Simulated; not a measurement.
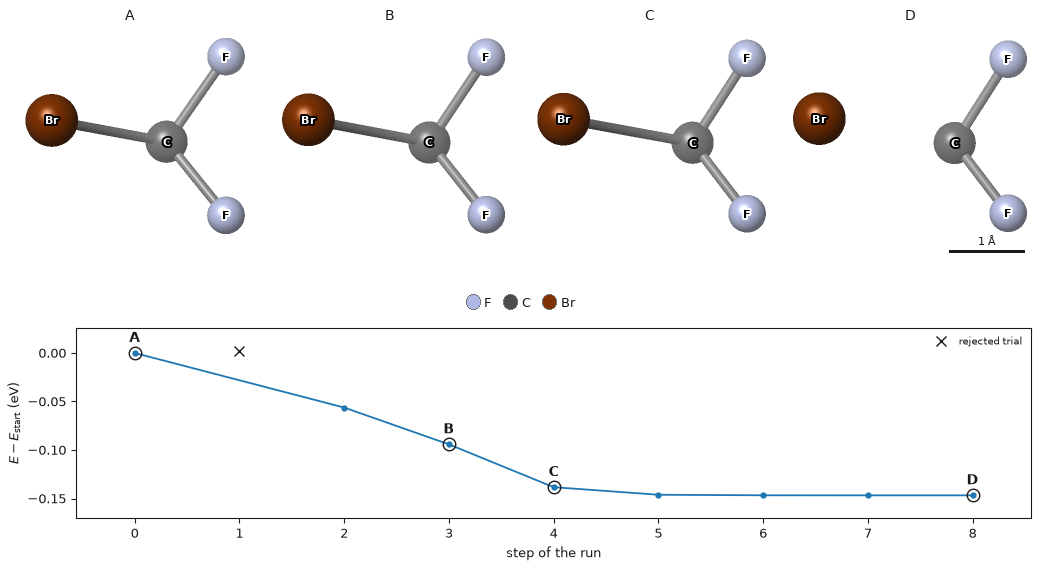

Frames of a relaxation of CBrF2 (charge −1), marked on the history of the run. Style: ball-and-stick. Shown at a tilt.

Level of theory: RKS PBE0-D4/def2-TZVPD.

The input:
```yaml
crystal:
  periodic: [false, false, false]
  atoms:
    - {symbol: F, position_ang: [0.699690, 0.470680, 1.047340]}
    - {symbol: C, position_ang: [-0.298650, -0.254630, 0.392500]}
    - {symbol: F, position_ang: [0.452340, -1.241060, -0.254210]}
    - {symbol: Br, position_ang: [-0.853390, 1.025000, -1.185620]}
basis:
  gaussian: {orbitals: def2-TZVPD}
total_charge: -1
hamiltonian: {xc: pbe0, dispersion: d4}
relax: {f_tol: 0.005, max_steps: 200}
```

Launched with:
```bash
dft run in.yaml --threads 2 --pin off --events-out ev --progress --plain --max-ram 4352MiB
```

**Describe the path.**

The largest move after the best rigid fit is that of Br4, 0.21 Å. By element the largest moves are Br 0.21 Å, C 0.14 Å, F 0.05 Å. Near-neighbour distances that change, for instance: C2–Br4 2.106 → 2.453 Å, C2–F3 1.398 → 1.351 Å. The energy falls by 0.147 eV in 7 accepted moves (8 points after the start). Largest force component: 0.99 eV/Å at the start, 0.0023 eV/Å at the end. The line search rejected the trial step at point 1 of the run. From step 0 to 3: C2 moves most (0.07 Å), energy −0.094 eV. From step 3 to 4: Br4 moves most (0.08 Å), energy −0.044 eV. From step 4 to 8: Br4 moves most (0.07 Å), energy −0.008 eV.

| step | E − E(0), eV | largest force component, eV/Å | note |
| --- | --- | --- | --- |
| 0 | 0.0000 | 0.9923 |  |
| 1 | 0.0022 | 1.2651 | rejected |
| 2 | -0.0562 | 0.7119 |  |
| 3 | -0.0942 | 0.6177 |  |
| 4 | -0.1383 | 0.1226 |  |
| 5 | -0.1461 | 0.0433 |  |
| 6 | -0.1467 | 0.0173 |  |
| 7 | -0.1467 | 0.0119 |  |
| 8 | -0.1467 | 0.0023 |  |

The PBE0-D4/def2-TZVPD relaxation behind this (4 atoms in its input) took 31 s on 2 threads of AMD EPYC 7R13. The host was shared, and the program was a development build.
